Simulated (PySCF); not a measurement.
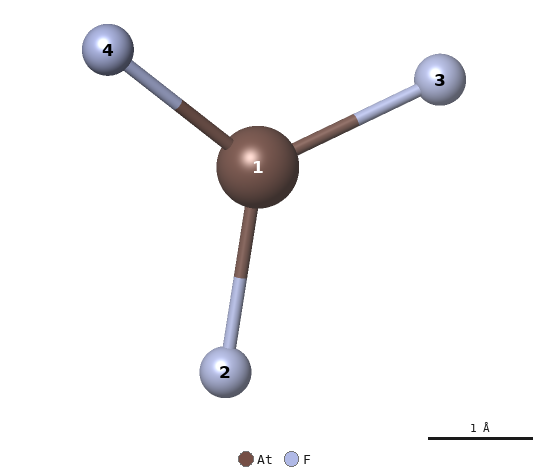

Orthographic view with a scale bar. The computed structure is the end point of a PBE0/def2-TZVP with core potentials optimisation.

Give an XYZ file in the frame of the picture: x to the right, y up, z towards the viewer, origin at the mean of the atomic positions.

```xyz
4
AtF3
At   0.00   0.00   0.00
F   -0.31  -1.98  -0.31
F    1.76   0.85  -0.54
F   -1.45   1.13   0.85
```

This isn't the lowest structure that the search found: a singlet minimum of C2v symmetry lies 7 kJ/mol lower at the level of the geometry.

Time and hardware: one of the runs behind this (4 atoms in its input) needed 22 s of wall time on 4 threads (processor not recorded).
